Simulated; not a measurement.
# Zn3S2O: a closer look at a trial structure, part 2 of 3

The task, for Zn3S2O: get the carriers' masses and see how the gap depends on the level of theory.

DFT PBE, scalar-relativistic, plane waves, PAW.

**4. The same geometry with r2SCAN**

Input file input.yaml:

```yaml
crystal:
  lattice:
    - [-1.843709, 1.843709, 7.5798089]
    - [1.843709, -1.843709, 7.5798089]
    - [1.843709, 1.843709, -7.5798089]
  atoms:
    - { symbol: Zn, position: [0.686691, 0.686691, 0.0] }
    - { symbol: Zn, position: [0.313309, 0.313309, 0.0] }
    - { symbol: Zn, position: [0.0, 0.0, 0.0] }
    - { symbol: S, position: [0.406498, 0.906498, 0.5] }
    - { symbol: S, position: [0.093502, 0.593502, 0.5] }
    - { symbol: O, position: [0.75, 0.25, 0.5] }
basis:
  ecutwfc: 500
kpoints:
  mp_grid: { grid: [10, 10, 10] }
  band_path:
    path:
      - [[0.0, 0.0, 0.0], [0.0, 0.0, 0.5], [0.25, 0.25, 0.25], [0.0, 0.5, 0.0], [0.0, 0.0, 0.0], [0.5, 0.5, -0.5], [0.26479136, 0.73520864, -0.26479136]]
      - [[-0.26479136, 0.26479136, 0.26479136], [0.0, 0.0, 0.0]]
      - [[0.0, 0.0, 0.5], [-0.02958273, 0.02958273, 0.5]]
      - [[0.5, 0.5, -0.02958273], [0.5, 0.5, -0.5]]
    npoints: 14
hamiltonian:
  xc: r2scan
scf:
  occupations: { method: gaussian, width: 0.02 }
  n_extra_bands: 15
output:
  forces: true
  stress: true
  eigenvalues: true
  populations: true
  dos: { projected: true, de: 0.02, nscf_kmesh: { grid: [15, 15, 15] } }
  bader: true
  write_density: true
  write_potential: true
  elf: true
  volumetric_format: npy
```

The run is started by

```bash
> dft run input.yaml --threads 4 --pin off --max-ram 8192MiB --backend cpu --events-out ev --progress --plain --runs-dir out
```

Log:

```text
Warning: RAYON_NUM_THREADS=4 ignored (pool sized by the plan → 4); use --threads N
basis.fft_grid_basis auto: the FFT boxes are laid along the combinations [[1, -1, 0], [0, 1, 0], [1, 0, 1]] of the cell's own vectors, 5.215, 8.016 and 3.687 Å long. The dense box has 40×60×27 points. Along the cell's own vectors, as sized, it would have 60×60×60, 3.33 times as many. Of the 8 symmetry operations that the crystal satisfies within crystal.symmetry.tolerance (time reversal apart; of a slab, those that keep its plane) the dense box along the cell's own vectors carries 8, and the one as laid loses 7 of those. basis.fft_grid_basis: typed keeps the cell's own vectors: state it where this run's energies or levels are differenced outside the engine with another run's, or held beside a run that keeps those vectors. Those combinations have planes normal to reciprocal vector 3, as the cell's own vectors have. Each planar average written beside output.write_density, output.write_potential has a row for each plane of the box: 27. The volumetric files lie along those combinations, not along the cell's own vectors: a cube or XSF file states them, and fields.json those of NumPy files.
scf.n_extra_bands = 15 over 27 filled bands (N_el = 54.0): the run solves 42 bands
Engine: dft, aarch64-unknown-linux-gnu
Pseudopotentials: kind: paw
Pseudopotential: Zn, paw, valence charge 12, recommended cutoff 500 eV (meta_gga), Zn.paw
Pseudopotential: S, paw, valence charge 6, recommended cutoff 500 eV (meta_gga), S.paw
Pseudopotential: O, paw, valence charge 6, recommended cutoff 500 eV (meta_gga), O.paw
Functional definition: r2SCAN
  parameter k0 = 0.174
  parameter k1 = 0.065
  parameter a1 = 4.9479
  exchange = r2scan_x(k0 = k0, k1 = k1, a1 = a1)
  correlation = r2scan_c
Crystal: 6 atoms, lattice volume = 103.063 Å³
Basis set: ecut = 500 eV, 2631 PW (Γ), FFT grids on a1−a2, a2, a1+a3, exchange–correlation on 160×240×108 points (64 copies of the dense FFT grid, shifted against one another)
Bands: 42, of which v1, the nominal top of the filled ones, is band 27 counted from 1 (26 counted from 0)
Symmetry: 8 space group operations
Space group: I-4m2 (ITA 119), of the structure as read, at distance tolerance 4.7e-5 Å
k-points: 102 of 1000 (time reversal used)
Non-local potential: Zn, projectors of the file, l = 0: 2, l = 1: 2, l = 2: 3, l = 3: 1
Non-local potential: S, projectors of the file, l = 0: 2, l = 1: 2, l = 2: 2
Non-local potential: O, projectors of the file, l = 0: 2, l = 1: 2, l = 2: 1
PAW form: soft (Blöchl's): semilocal exchange-correlation on the pseudo side does not see the compensation charge
PAW frozen core: Zn, regenerated for the run's functional (the file was generated under x = pbe(κ = 0.804, μ = 0.2195149727645171), c = pbe(β = 0.06672455060314922))
PAW frozen core: S, regenerated for the run's functional (the file was generated under x = pbe(κ = 0.804, μ = 0.2195149727645171), c = pbe(β = 0.06672455060314922))
PAW frozen core: O, regenerated for the run's functional (the file was generated under x = pbe(κ = 0.804, μ = 0.2195149727645171), c = pbe(β = 0.06672455060314922))
PAW one-centre angular grid: Zn, 590 points (default); XC on 261 of its mesh's 2673 points in the sphere
PAW one-centre angular grid: S, 302 points (default); XC on 160 Gauss nodes
PAW one-centre angular grid: O, 302 points (default); XC on 160 Gauss nodes
Initial density: superposition of atomic densities (neutral atoms: chi_scale 0, normalization atom), corrected by the library's trained network
Initial wavefunctions: pseudopotential atomic-orbital guess
Functional: x = r2scan, c = r2scan; τ floored in thin density (d = 2e-4 eV/Å³)
SCF iter   1: F=—  HF=-12361.284475 eV  |F-HF|=—  |Δ(HF+E_count)|=         —  Δρ=1.70e-2  dr2=1.70e-1  dr2_τ=5.50e-2  ethr=1.77e-3  ⟨swp⟩=7.0  Hψ=20733  notcnv=0  defer=264
preconditioner: auto → Resta (q_TF=auto, 2.450 Å⁻¹)  ε∞=4.3  [insulator: Δε(μ)=1.567 eV  Ē_g=14.761 eV  σ=0.020 eV  W_gap=1.00  n_scr=24 (ndim 8)  ℏωp=26.9 eV  f_vac=0.026  D(μ)=0.00/eV (n_scr^D=0)  ε∞_Penn≈4.3]
SCF iter   2: F=—  HF=-12361.284882 eV  |F-HF|=—  |Δ(HF+E_count)|=   4.07e-4  Δρ=3.26e-3  dr2=6.19e-3  dr2_τ=1.64e-3  ethr=3.14e-4  ⟨swp⟩=2.2  Hψ=8238  notcnv=0  defer=864
SCF iter   3: F=—  HF=-12361.280470 eV  |F-HF|=—  |Δ(HF+E_count)|=   4.41e-3  Δρ=3.63e-3  dr2=6.59e-3  dr2_τ=1.47e-4  ethr=1.15e-5  ⟨swp⟩=2.0  Hψ=6534  notcnv=0  defer=864
SCF iter   4: F=—  HF=-12361.279934 eV  |F-HF|=—  |Δ(HF+E_count)|=   5.36e-4  Δρ=1.40e-3  dr2=2.10e-3  dr2_τ=1.17e-4  ethr=1.15e-5  ⟨swp⟩=2.5  Hψ=6388  notcnv=0  defer=864
SCF iter   5: F=—  HF=-12361.279559 eV  |F-HF|=—  |Δ(HF+E_count)|=   3.75e-4  Δρ=2.68e-4  dr2=6.49e-5  dr2_τ=7.12e-6  ethr=3.89e-6  ⟨swp⟩=2.0  Hψ=6439  notcnv=0  defer=864
SCF iter   6: F=—  HF=-12361.279587 eV  |F-HF|=—  |Δ(HF+E_count)|=   2.83e-5  Δρ=1.08e-4  dr2=1.69e-5  dr2_τ=5.42e-7  ethr=1.20e-7  ⟨swp⟩=2.3  Hψ=6186  notcnv=0  defer=864
SCF iter   7: F=—  HF=-12361.279589 eV  |F-HF|=—  |Δ(HF+E_count)|=   1.36e-6  Δρ=4.21e-5  dr2=1.61e-6  dr2_τ=4.54e-8  ethr=3.13e-8  ⟨swp⟩=2.0  Hψ=5783  notcnv=0  defer=864
SCF iter   8: F=—  HF=-12361.279588 eV  |F-HF|=—  |Δ(HF+E_count)|=   1.70e-7  Δρ=1.73e-5  dr2=2.07e-7  dr2_τ=8.97e-9  ethr=2.99e-9  ⟨swp⟩=2.0  Hψ=6138  notcnv=0  defer=864
SCF iter   9: F=-12361.279588 eV  HF=-12361.279588 eV  |F-HF|=1.65e-8  |Δ(HF+E_count)|=   6.03e-8  Δρ=6.26e-6  dr2=4.64e-8  dr2_τ=1.10e-9  ethr=1.85e-10  ⟨swp⟩=15.1  Hψ=34032  notcnv=0
SCF 1 converged in 9 iterations: F = -12361.279588 eV  dr2 = 4.64e-8
NSCF: frozen V_eff on 130 k-points
NSCF: frozen V_eff on 288 k-points
SCF converged after 9 iterations
Free energy (F): -12361.279588 eV
Harris-Foulkes:  -12361.279588 eV  (|F-HF|=1.65e-8)
Internal energy: -12361.279588 eV  (E = F + TS)
E sigma→0 (E₀):  -12361.279588 eV
Fermi energy:    6.603848 eV
--- Per-component energies (eV) ---
  E_band       = 5.728708
  E_kinetic    = 778.600176
  E_local      = -6336.600866  (includes V_loc(G=0)·N_el)
  E_nonlocal   = 1963.870222
  E_hartree    = 2657.622696
  E_xc         = -626.821359
  E_vxc        = -452.790332  (∫ρ·V_xc dr)
  E_paw        = -6934.160022  (= ΣΔE_a)
  E_vpaw       = -1286.813363  (= ΣTr[D̂ρ^β])
  E_aug_tail   = 0.000917  (compensation charges beyond the density's cutoff)
  E_vtau       = 24.213228  (kinetic-family band-sum trace: ∫τ·v_τ [+ j·A + Jᵃ·Aᵃ] dr)
  E_ewald      = -3862.992021
  E_core_change = -0.799331  (= ΣΔE_core)
  E_smearing   = -0.000000  (= −TS)
  E_closure    = -0.000000  (closes the sum)
  Σ components = -12361.279588   (vs F -12361.279588, Δ=0.00e0)
--- Forces (eV/Å), atoms counted from 1 ---
  atom   1  Zn     0.00000000     0.00000000     0.09172284
  atom   2  Zn     0.00000000     0.00000000    -0.09172284
  atom   3  Zn    -0.00000000     0.00000000     0.00000000
  atom   4  S      0.00000000     0.00000000    -0.03076227
  atom   5  S     -0.00000000     0.00000000     0.03076227
  atom   6  O     -0.00000000     0.00000000     0.00000000
  max |Σ_I F_I| component: 6.94e-17 eV/Å
--- Stress (GPa, compression-positive) ---
       -3.114002       0.000000       0.000000
        0.000000      -3.114002       0.000000
        0.000000       0.000000      -3.020786
  P = ⅓ Tr σ = -3.0829 GPa (-30.829 kbar)
--- Band table (eV; the first three rows and the last of 102) ---
  k-point 0: bands = ["-12.4579", "-7.5930", "-6.9904", "-0.7325", "-0.6500", "-0.5399", "-0.5399", "-0.3408", "-0.3182", "-0.3182", "-0.0993", "-0.0993", "-0.0834", "-0.0666", "0.0604", "0.2373", "0.3722", "0.3769", "2.0194", "3.0459", "3.4094", "3.4094", "4.4681", "4.4681", "5.5946", "5.8102", "5.8102", "7.3974", "10.7632", "10.9554", "11.3400", "11.5761", "13.8903", "13.8903", "14.8579", "15.7419", "15.8189", "15.8189", "16.2437", "19.1445", "19.2744", "19.2744"]
  k-point 1: bands = ["-12.4333", "-7.5040", "-6.9409", "-0.6654", "-0.6164", "-0.5389", "-0.5182", "-0.3498", "-0.3139", "-0.2620", "-0.1842", "-0.0855", "-0.0792", "-0.0231", "0.1020", "0.2503", "0.3659", "0.3756", "1.8011", "2.7478", "3.2616", "3.5822", "4.1656", "4.4793", "5.0697", "5.3910", "5.5604", "8.1501", "11.3850", "11.5102", "11.7776", "11.8983", "13.3738", "13.7966", "14.2254", "14.5848", "16.2201", "16.8323", "16.9164", "17.6720", "18.0583", "19.2141"]
  k-point 2: bands = ["-12.3703", "-7.2583", "-6.8128", "-0.6288", "-0.5271", "-0.4601", "-0.4334", "-0.3732", "-0.2850", "-0.2347", "-0.1073", "-0.0906", "-0.0081", "0.0163", "0.1780", "0.2517", "0.3409", "0.3988", "1.4007", "2.1798", "2.8669", "3.3423", "3.8268", "4.2216", "4.4242", "4.8795", "5.0654", "9.3004", "11.7002", "12.2137", "12.2917", "12.7009", "13.0069", "13.7039", "13.7403", "14.8142", "15.9072", "15.9981", "17.1587", "17.7036", "18.2548", "18.9280"]
  k-point 101: bands = ["-12.4571", "-7.5982", "-6.9936", "-0.7358", "-0.5971", "-0.5111", "-0.5111", "-0.3975", "-0.3975", "-0.3376", "-0.0661", "-0.0615", "-0.0357", "-0.0357", "0.0989", "0.2357", "0.3780", "0.5086", "1.5383", "3.2364", "3.2364", "3.6387", "4.5635", "4.8899", "4.8899", "5.5365", "5.5365", "8.9409", "10.2740", "10.4331", "11.0957", "12.1534", "13.6669", "13.6669", "13.9145", "16.0670", "16.4245", "16.4245", "17.9235", "18.2165", "18.8365", "18.8365"]
--- Löwdin populations: 6 sites ---
  site symbol       q [e]
     0     Zn     10.6374
     1     Zn     10.6374
     2     Zn     10.6885
     3      S      7.1143
     4      S      7.1143
     5      O      7.2579
  spilling = 0.010188 (of n_electrons = 54.000000)
--- Bader charges: 6 sites ---
  site symbol  charge [e]  shift [e]
     0     Zn      1.1138     0.0061
     1     Zn      1.1138     0.0061
     2     Zn      0.9687     0.0051
     3      S     -0.9671     0.0051
     4      S     -0.9671     0.0051
     5      O     -1.2620     0.0070
  estimated error of the sums over rays = 4.4e-4 e
```

Wall time 2.3 min (4 threads of Arm Neoverse V2, shared host); peak memory 1.3 GiB.

By site:

| atom | Löwdin electrons | Bader charge (e) | Bader volume (Å³) |
| --- | --- | --- | --- |
| Zn1 | 10.64 | +1.11 | 12.2 |
| Zn2 | 10.64 | +1.11 | 12.2 |
| Zn3 | 10.69 | +0.97 | 13.0 |
| S4 | 7.11 | -0.97 | 25.4 |
| S5 | 7.11 | -0.97 | 25.4 |
| O6 | 7.26 | -1.26 | 14.8 |

The Löwdin counts miss 0.55 of the 54 electrons, which the atomic orbitals do not span, so they are no charges.

bands.tsv at the labelled points (eV, zero at the valence-band top; the bands nearest the gap):

| point | band 24 | band 25 | band 26 | band 27 | band 28 | band 29 | band 30 | band 31 |
| --- | --- | --- | --- | --- | --- | --- | --- | --- |
| Γ | -1.34 | -0.21 | 0.00 | 0.00 | 1.59 | 4.95 | 5.15 | 5.53 |
| X | -2.66 | -2.39 | -2.15 | -2.11 | 4.01 | 5.16 | 5.21 | 5.50 |
| P | -2.56 | -2.27 | -2.19 | -2.19 | 4.35 | 4.51 | 5.21 | 5.50 |
| N | -1.81 | -0.95 | -0.54 | -0.47 | 3.46 | 4.83 | 5.78 | 6.43 |
| Γ | -1.34 | -0.21 | 0.00 | 0.00 | 1.59 | 4.95 | 5.15 | 5.53 |
| M | -0.92 | -0.92 | -0.27 | -0.27 | 3.13 | 4.46 | 4.62 | 5.29 |
| S | -1.21 | -1.08 | -0.58 | -0.43 | 3.28 | 5.05 | 5.75 | 6.34 |
| S0 | -1.21 | -1.08 | -0.58 | -0.43 | 3.28 | 5.05 | 5.75 | 6.34 |
| Γ | -1.34 | -0.21 | 0.00 | 0.00 | 1.59 | 4.95 | 5.15 | 5.53 |
| X | -2.66 | -2.39 | -2.15 | -2.11 | 4.01 | 5.16 | 5.21 | 5.50 |
| R | -2.62 | -2.33 | -2.16 | -2.13 | 4.06 | 5.15 | 5.26 | 5.52 |
| G | -2.62 | -2.33 | -2.16 | -2.13 | 4.06 | 5.15 | 5.26 | 5.52 |
| M | -0.92 | -0.92 | -0.27 | -0.27 | 3.13 | 4.46 | 4.62 | 5.29 |

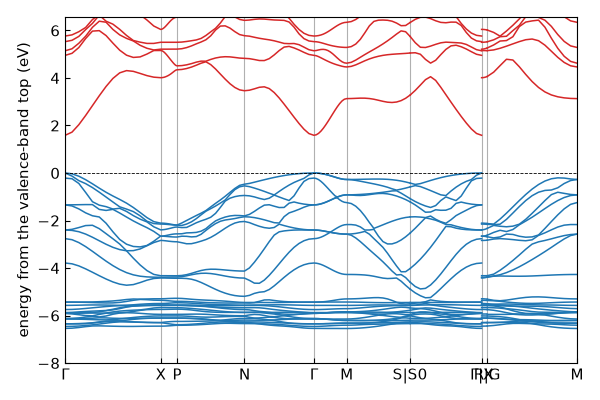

Bands along the path; filled bands blue, empty bands red. Deeper bands lie below the window drawn.

States per cell in windows of 1 eV, from dos.tsv and pdos.tsv (zero at the valence-band top):

```
from  to  total  Zn 4s  Zn 3d  S 3p  O 2p
  -6  -5  17.35   0.19  16.25  0.49  0.30
  -5  -4   3.37   0.62   0.80  1.32  0.51
  -4  -3   1.92   0.22   0.42  0.68  0.45
  -3  -2   4.76   0.13   0.61  2.12  1.66
  -2  -1   4.97   0.06   0.54  2.90  1.28
  -1   0   2.79   0.01   0.28  1.92  0.50
   0   1   0.01   0.00   0.00  0.00  0.00
   1   2   0.01   0.01   0.00  0.00  0.00
   2   3   0.20   0.10   0.00  0.03  0.01
   3   4   1.00   0.51   0.00  0.14  0.05
   4   5   1.62   0.54   0.01  0.13  0.09
   5   6   3.25   1.12   0.01  0.38  0.13
   6   7   3.38   0.74   0.01  0.27  0.13
```

A further 19 or so states lie below the table's range.

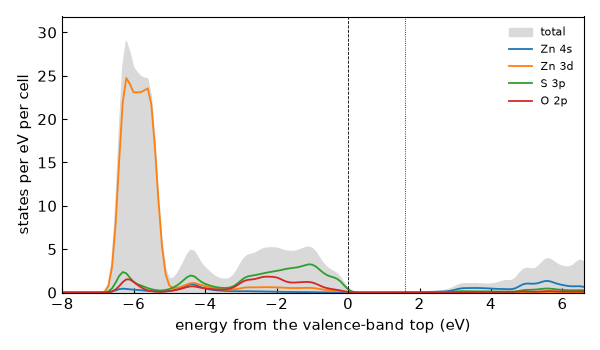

Total and projected density of states, smoothed over about 0.40 eV. The dotted line marks the lowest empty level found on the path.

Axes a, b and c in the maps are those of this run's conventional cell (a, b, c = 3.687, 3.687, 15.160 Å).

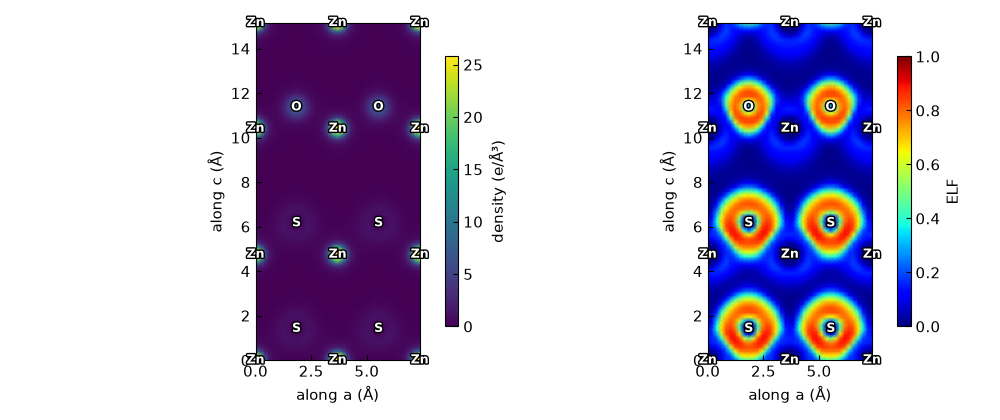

Density (left) and ELF (right) in a lattice plane of the grid's cell (edges 3.69 and 15.16 Å, at 0.000 of the third edge), which holds Zn and S and O. Only atoms in the plane are labelled; the density scale stops at 25.78 e/Å³. Both are smooth fields of the valence electrons: close to the nuclei they are not physical.

The highest ELF values outside the cores: 0.90 on the S–Zn line, 0.8 Å from S; 0.84 in the shell around O, 0.6 Å from O.

**5. Seeking the band edges over the whole zone (r2SCAN)**

Input file input.yaml:

```yaml
crystal:
  lattice:
    - [-1.843709, 1.843709, 7.5798089]
    - [1.843709, -1.843709, 7.5798089]
    - [1.843709, 1.843709, -7.5798089]
  atoms:
    - { symbol: Zn, position: [0.686691, 0.686691, 0.0] }
    - { symbol: Zn, position: [0.313309, 0.313309, 0.0] }
    - { symbol: Zn, position: [0.0, 0.0, 0.0] }
    - { symbol: S, position: [0.406498, 0.906498, 0.5] }
    - { symbol: S, position: [0.093502, 0.593502, 0.5] }
    - { symbol: O, position: [0.75, 0.25, 0.5] }
basis:
  ecutwfc: 500
kpoints:
  mp_grid: { grid: [10, 10, 10] }
  band_path: { path: [VBM, CBM], npoints: 2 }
hamiltonian:
  xc: r2scan
scf:
  occupations: { method: gaussian, width: 0.02 }
output:
  forces: false
  stress: false
  eigenvalues: true
checkpoint:
  read: start.run
  write: ck
  compress: false
  write_wavefunctions: false
  write_every: 100000
```

The run is started by

```bash
> dft run input.yaml --threads 4 --pin off --max-ram 8192MiB --backend cpu --events-out ev --progress --plain --runs-dir out
```

Log (excerpt; [...] marks lines left out):

```text
[...]
SCF converged after 2 iterations
Free energy (F): -12361.279588 eV
[...]
E sigma→0 (E₀):  -12361.279588 eV
Fermi energy:    6.603831 eV
[...]
--- Band table (eV; the first three rows and the last of 102) ---
[...]
```

It took 33 s on 4 threads of Arm Neoverse V2, shared host; peak memory 0.79 GiB.

[end of part 2 of 3]
